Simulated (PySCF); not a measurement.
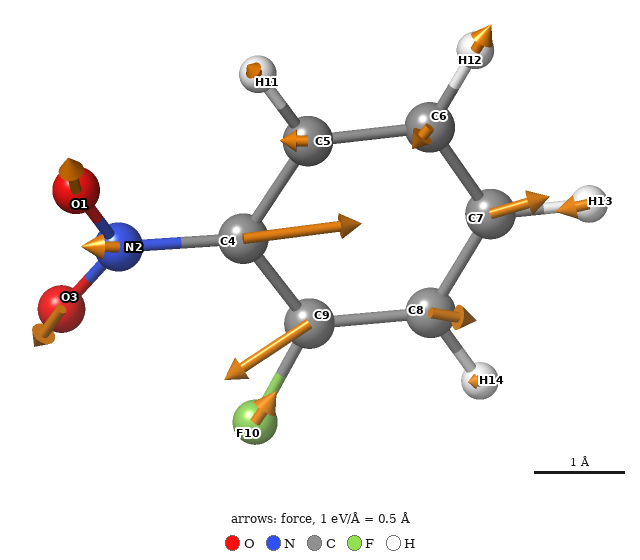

Starting geometry of C$_{6}$H$_{4}$FNO$_{2}$ with the computed forces as orange arrows. A ball-and-stick model, seen at a tilt.

The start comes from GFN2-xTB. Its atoms were then displaced at random by about 0.01 Å.

Method: PySCF 2.14.0, density-fitted response routines, PBE0-D3(BJ)/def2-SVP geometry optimisation, gas phase. 

What follows when this structure is relaxed?

It isn't relaxed: the largest force vector, on C4, is 2.69 eV/Å. The final displacements have little in common with the starting forces (cosine between the two patterns 0.19). The largest move after the best rigid fit is that of O3, 0.19 Å. Largest moves by element: O 0.19 Å, F 0.06 Å, H 0.05 Å, C 0.04 Å, N 0.02 Å. Near-neighbour distances that change, for instance: N2–C4 1.409 → 1.467 Å, C8–C9 1.367 → 1.392 Å, C9–F10 1.341 → 1.316 Å, C7–H13 1.116 → 1.092 Å. Among the angles between lasting bonds that change: C5–C4–C9 116.4° → 120.0°, C4–C9–F10 119.9° → 122.5°, C4–C9–C8 121.9° → 119.5°. The energy falls by 0.145 eV in 13 geometry steps. The run took 2.2 min on 1 thread of Arm Neoverse V2 (shared host).
